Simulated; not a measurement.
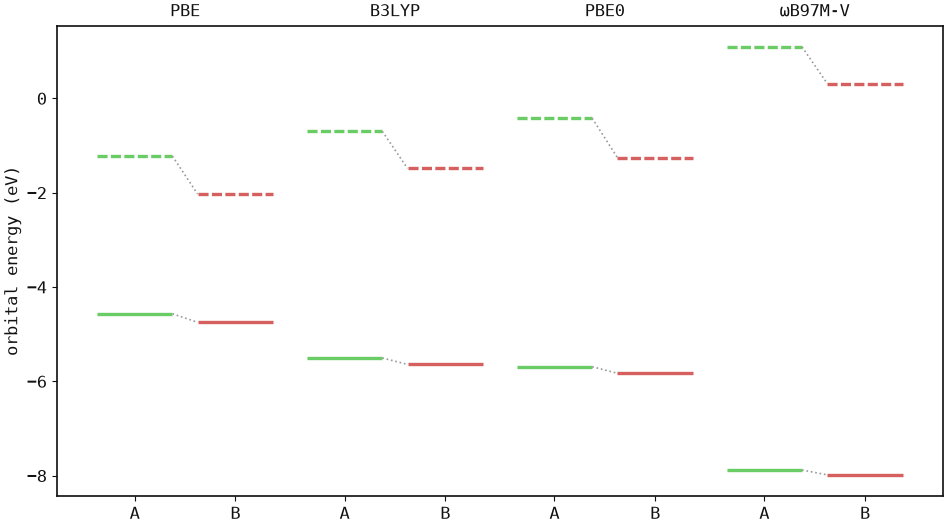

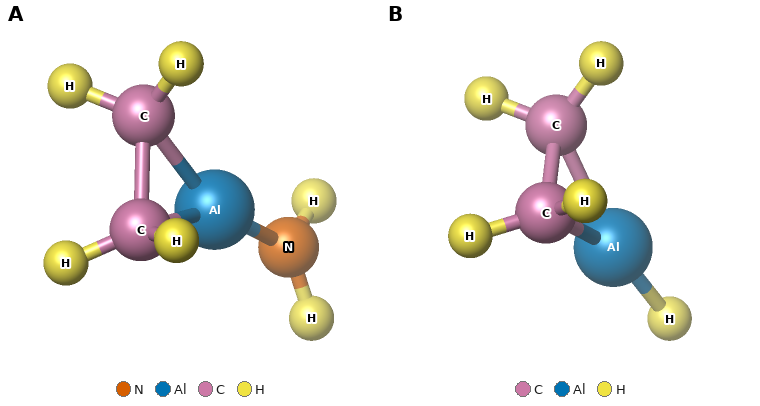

One change: A, C₂H₆AlN (SMILES [NH2][Al]1[CH2][CH2]1), becomes B, C₂H₅Al (SMILES [CH2]1[CH2][AlH]1). NH₂ on Al is replaced by H. HOMO (solid) and LUMO (dashed) computed in def2-TZVPP at PBE0-D4/def2-TZVP geometries, both minima by their frequencies, gas phase. Empty levels above zero depend strongly on the basis.

> What does the change do to HOMO and LUMO?

PBE: the HOMO falls by 0.18 eV, the LUMO falls by 0.80 eV, and the separation goes from 3.34 to 2.72 eV. B3LYP: the HOMO falls by 0.14 eV, the LUMO falls by 0.79 eV, and the separation goes from 4.80 to 4.16 eV. PBE0: the HOMO falls by 0.14 eV, the LUMO falls by 0.83 eV, and the separation goes from 5.27 to 4.57 eV. ωB97M-V: the HOMO falls by 0.10 eV, the LUMO falls by 0.78 eV, and the separation goes from 8.97 to 8.30 eV.

> Do the functionals agree on the effect?

They agree on the direction for both levels; the HOMO shift lies between −0.18 and −0.10 eV and the LUMO shift between −0.83 and −0.78 eV, while the separations themselves differ by up to 5.6 eV between functionals.
